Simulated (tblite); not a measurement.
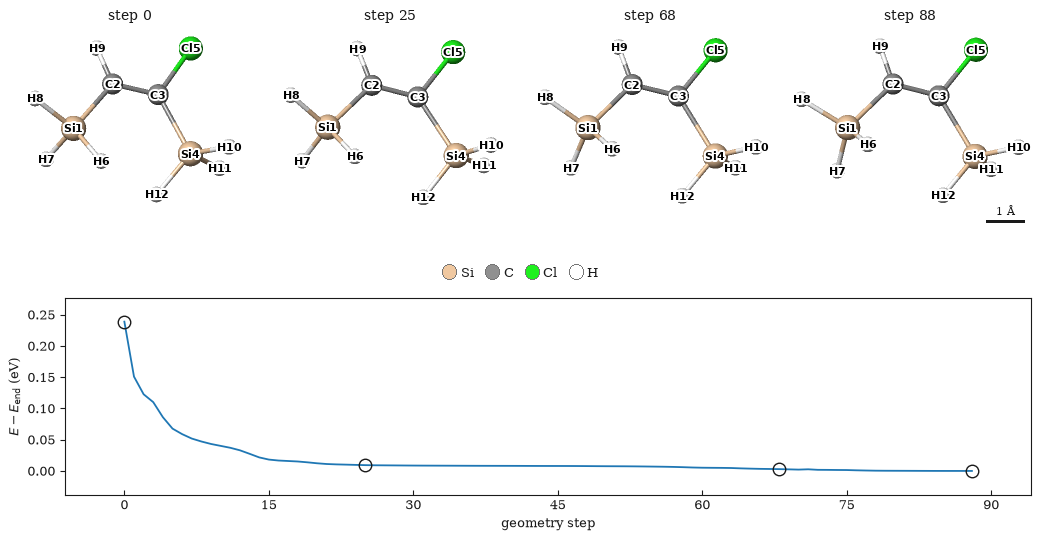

Frames of a relaxation of C₂H₇ClSi₂, marked on the history of the run. The picture is a ball-and-stick view, seen at a tilt.

Computed with GFN2-xTB geometry optimisation, gas phase (tblite 0.8.0). 

What happens along the run?

After 88 geometry steps the energy has fallen by 0.239 eV. The largest move after the best rigid fit is that of H6, 0.70 Å. By element the largest moves are H 0.70 Å, Cl 0.29 Å, Si 0.22 Å, C 0.11 Å. Some distances before and after: Si1–Si4 3.336 → 3.669 Å, C3–Si4 1.841 → 1.891 Å, Si1–C2 1.841 → 1.882 Å, Si4–H11 1.496 → 1.463 Å. Bond angles that change, for instance: Si4–C3–Cl5 118.3° → 109.7°, C2–C3–Si4 124.3° → 131.3°, H10–Si4–H11 103.9° → 110.6°. Among other motions, groups turn about Si1–C2 by about 30°. Cost: 0.56 s on 1 thread of Arm Neoverse V1 (shared host). From step 0 to 25: H6 moves most (0.25 Å), energy −0.230 eV. From step 25 to 68: H8 moves most (0.32 Å), energy −0.006 eV. From step 68 to 88: H8 moves most (0.21 Å), energy −0.003 eV.
